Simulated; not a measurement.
## Electronic structure of H₅NSi···H₂···H₂O in real space

```yaml
atoms:
  - { symbol: Si, position_ang: [-1.3759, -0.7980, 0.7173] }
  - { symbol: H, position_ang: [0.0565, 1.6932, -2.3199] }
  - { symbol: H, position_ang: [-0.9232, -2.0051, 1.4536] }
  - { symbol: H, position_ang: [-2.7379, -0.4387, 1.2047] }
  - { symbol: H, position_ang: [-1.4569, -1.0744, -0.7379] }
  - { symbol: H, position_ang: [1.5052, -0.0238, -0.0302] }
  - { symbol: N, position_ang: [-0.1661, 0.4264, 0.9479] }
  - { symbol: H, position_ang: [0.6408, 1.3054, -2.0552] }
  - { symbol: O, position_ang: [2.2654, -0.0467, -0.6363] }
  - { symbol: H, position_ang: [-0.2834, 1.2871, 0.4302] }
  - { symbol: H, position_ang: [0.0966, 0.6436, 1.8990] }
  - { symbol: H, position_ang: [2.3787, -0.9690, -0.8731] }
```

The product side of a reaction path; geometry: PBE0-D4/def2-TZVP.

Level of theory: RKS PBE0-D4/def2-TZVPP.

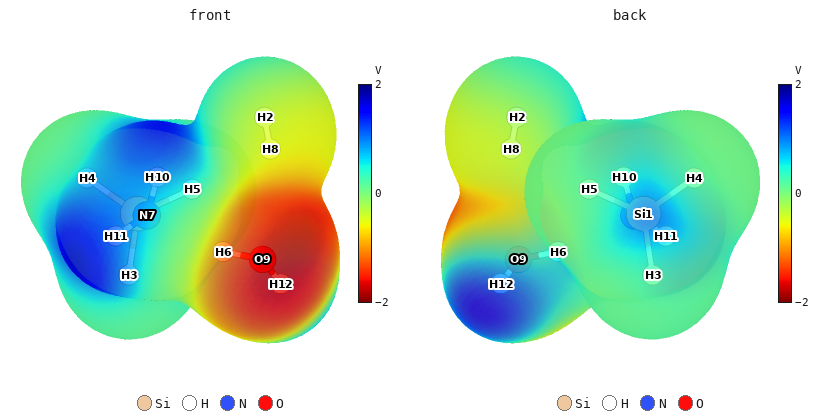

Figure 1. The molecular electrostatic potential painted on the density surface at 0.001 e/bohr³, seen from the front and from behind; red is negative and blue positive.

### Describe the electrostatic potential map.

The most negative region (about −1.7 V) lies over O9, the most positive (about +1.7 V) over H11. O9 is a likely acceptor of a hydrogen bond.

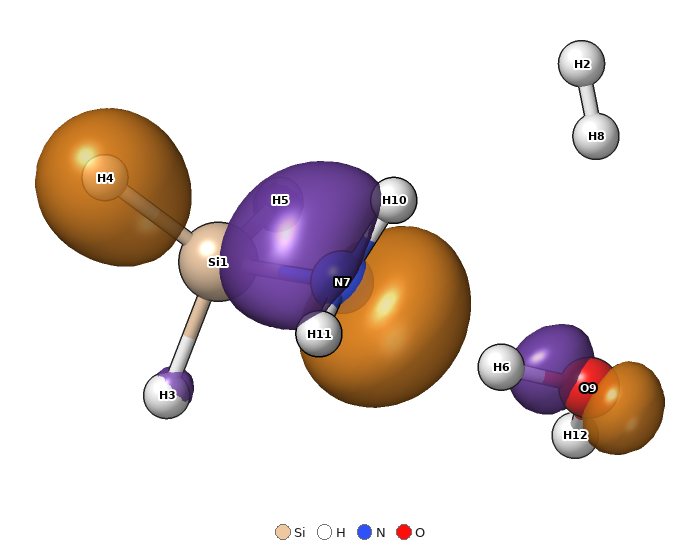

Figure 2. The HOMO at ±0.15 Å⁻³ᐟ² (orange and purple are the two phases), seen across its widest extent.

### Describe this orbital and give its energy.

It lies mainly on N7 (about 55 %), Si1 (about 15 %), H4 (about 10 %) and O9 (about 10 %). Its energy is −8.08 eV.

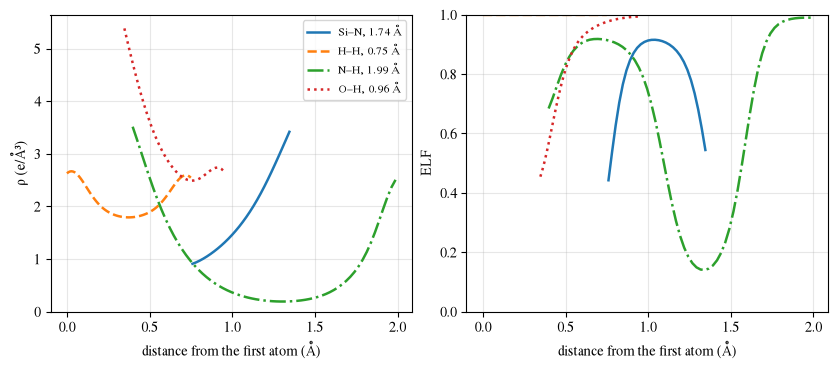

Figure 3. Electron density and ELF along straight lines between neighbouring atoms. The curves leave out the atomic cores.

### What can be read from the curves?

Si–N (1.74 Å): ρ at the midpoint is about 1.1 e/Å³; the ELF peaks at about 0.90 between the atoms; a polar covalent bond.
H–H (0.75 Å): ρ is about 1.8 e/Å³ halfway; the ELF peaks at about 1 between the atoms.
N7···H6 (1.99 Å): the density falls to about 0.19 e/Å³ on the way; the ELF dips to about 0.15 between them (a closed-shell contact with the geometry of a hydrogen bond).
O–H (0.96 Å): the density is about 3.8 e/Å³ at the midpoint; the ELF climbs to about 1 towards the hydrogen, as it does in any bond to H (a covalent bond by its length).

The PBE0-D4/def2-TZVPP run behind this (12 atoms in its input) took 7 s of wall time on 4 threads of Intel Xeon at 2.5 GHz. Launch command: `dft run in.yaml --threads 4 --pin off --events-out ev --progress --plain --max-ram 9574MiB`. The host was shared, and the program was a development build.
